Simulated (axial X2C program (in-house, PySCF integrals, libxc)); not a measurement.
# Relativistic diatomic calculation, with input and output: ZrSr

- system: ZrSr, single determinant with M_S = 2 and |Λ| = 0 (not the lowest found).
- method: PBE0, spin-free X2C-1e, Zr dyall-cv3z, Sr dyall-cv3z (cores contracted) (axial X2C program (in-house, PySCF integrals, libxc))

The input:
```
{"zs": [40, 38], "q": 0, "bas": ["dyall-cv3z", "dyall-cv3z"], "levels": ["PBE0", "HF", "PBEsol"], "cc": true, "r0": 3.39, "thr": -1.0, "nmax": 90, "npts": 10, "nst": 2, "ntry": 6}
```

The line is the task of a batch: nuclear charges, charge, bases, the levels to run, a first guess of the distance and further settings. This report covers PBE0 without spin-orbit coupling. The log is that of the reference distance 3.38 Å.

Hardware: 1 thread of Intel Xeon (Granite Rapids), 128 GiB of memory available, shared host.

The run was one of a batch that the task file lists, launched with:
```bash
python <driver script> task.json out
```

Log:
```
spin-free X2C-1e  PBE0
basis functions 294  fitting functions 1418  grid points 5806
iter        total energy     max residual
   1      -6776.904598572     1.24e+00
   2      -6776.952660692     1.34e-03
   3      -6776.952672066     8.46e-04
   4      -6776.952693730     2.78e-04
   5      -6776.952693480     2.65e-04
   6      -6776.952696145     2.70e-05
   7      -6776.952696221     1.09e-05
   8      -6776.952696241     6.20e-06
   9      -6776.952696257     2.93e-06
  10      -6776.952696261     1.23e-06
  11      -6776.952696262     3.27e-07
converged
one-electron -9842.27523822  Coulomb 3047.79167986  exact exchange -54.25338382  xc functional -166.18893770  nuclear repulsion 237.97318361
```

The points of the curve:

```csv
R (Å),E (hartree),"dipole (D; origin at the first atom, positive when the second is positive)",highest filled (eV),lowest empty (eV)
3.177,−6776.954151,0.93,−3.50,−1.96
3.279,−6776.953767,0.88,−3.51,−1.93
3.380,−6776.952696,0.84,−3.51,−1.95
3.498,−6776.950843,0.79,−3.50,−1.97
3.617,−6776.948564,0.74,−3.47,−1.99
```

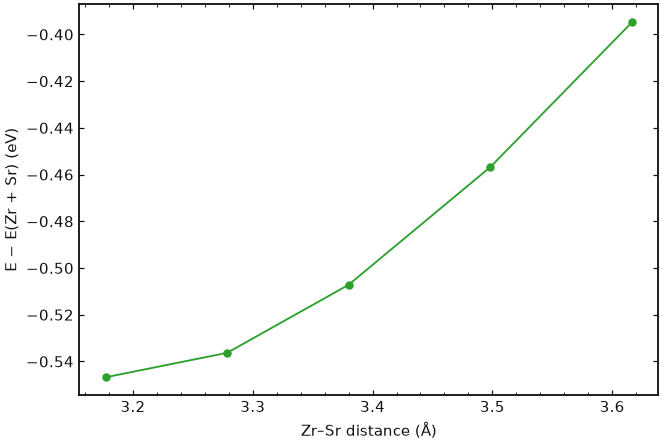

Fig. 1: Energy at 5 bond lengths, for one set of occupations held fixed; the line joins the points. The lowest point is at 3.18 Å, the end of the range, so no minimum is bracketed. The lowest point lies 0.55 eV below Zr + Sr.

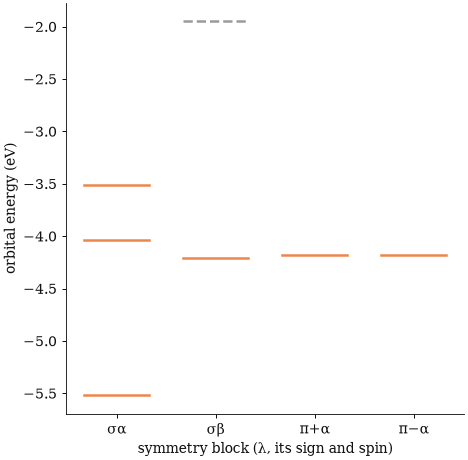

Fig. 2: Orbital energies near the frontier at 3.38 Å, filled (solid) and empty (dashed); a label such as π−α means λ = −1 and α spin. The highest filled orbital (σα; 36 % Sr s, 18 % Sr p) lies at −3.51 eV, the lowest empty one (σβ; 29 % Sr p, 25 % Sr s) at −1.95 eV.

Summary:

```tsv
quantity	value
outcome	converged
largest ⟨S²⟩ along the curve	6.01
wall time	6.7 s
```

Remarks:

To bear in mind: 5 of the 10 points asked for were kept.
